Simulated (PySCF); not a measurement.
**C3H6Cl2OSi (SMILES CC(Cl)(Cl)[SiH2]C=O): density, localisation and related maps**

| atom | x (Å) | y (Å) | z (Å) |
| --- | --- | --- | --- |
| C | -1.4583 | 0.8549 | 0.0213 |
| C | -0.8729 | -0.5103 | -0.2433 |
| Cl | -1.7308 | -1.2706 | -1.6234 |
| Cl | -1.1313 | -1.5562 | 1.1933 |
| Si | 1.0132 | -0.5929 | -0.6135 |
| C | 1.9043 | 0.2596 | 0.8707 |
| O | 1.4256 | 1.1532 | 1.5176 |
| H | -1.3382 | 1.4799 | -0.8614 |
| H | -0.9313 | 1.3155 | 0.8547 |
| H | -2.5180 | 0.7878 | 0.2624 |
| H | 1.2943 | 0.1710 | -1.8283 |
| H | 1.4128 | -1.9931 | -0.6816 |
| H | 2.9262 | -0.0982 | 1.1138 |

Geometry: GFN2-xTB.

These are results of PBE0/pcSseg-1, SCF density, gas phase, non-relativistic in PySCF, not measurements.

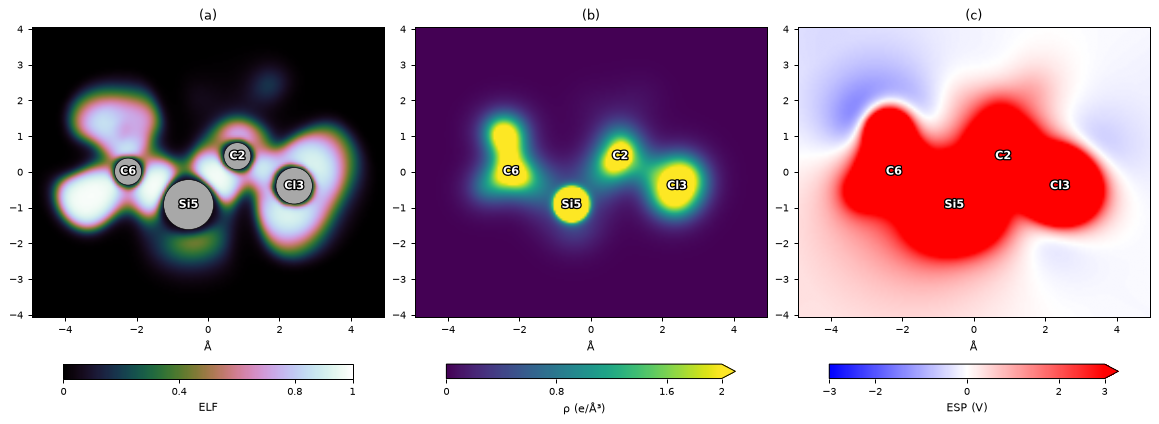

Figure 1. (a) electron localisation function; (b) total electron density; (c) electrostatic potential on the plane of atoms C2, Si5 and C6. Grey discs cover the atomic cores in the ELF map.

Question: Describe what can be read from this map.

Answer:
- The plane passes through C, Cl and Si nuclei.
- C–Cl (1.79 Å): the density is about 1.3 e/Å³ at the midpoint; the ELF peaks at about 0.90 between the atoms; localised, covalent bonding.
- C–Si (1.92 Å): ρ is about 0.92 e/Å³ halfway; the ELF peaks at about 1 between the atoms; a covalent bond.
- The ELF also peaks beside Cl3 and O7, away from the bonds: lone-pair regions.
- In this plane, outside the dense part of the molecule, the potential is most negative (−1.4 V) near O7, which lies off the plane.

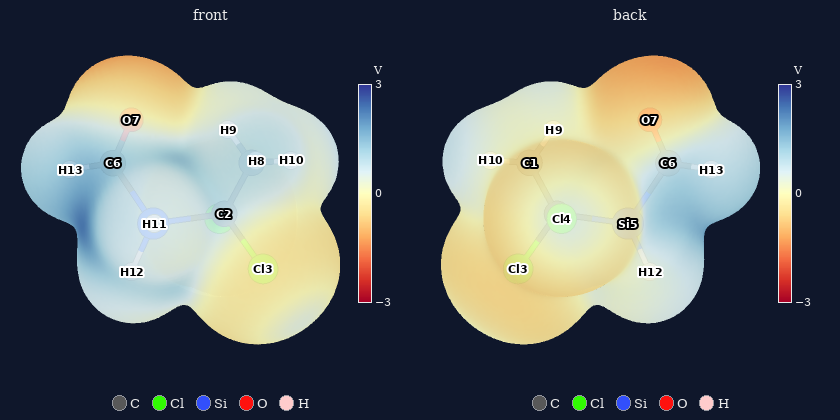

Figure 2. The electrostatic potential painted on the density surface at 0.002 e/bohr³, seen from the front and from behind; the colour scale runs from red (negative) to blue (positive).

Question: Describe the electrostatic potential map.

Answer: The most negative region (about −1.3 V) lies over O7, the most positive (about +2.2 V) over Si5. Cl3 shows a σ-hole: about +0.4 V at the tip opposite its bond, against about −0.3 V on its flanks. Cl4 shows a σ-hole: about +0.4 V at the tip opposite its bond, against about −0.4 V on its flanks. O7 is a likely acceptor of a hydrogen bond.

The PBE0/pcSseg-1 NMR shielding run behind this (13 atoms in its input) took 31 s of wall time on one thread of Arm Neoverse V1, with a peak memory of 0.76 GiB. The host was shared with other jobs.
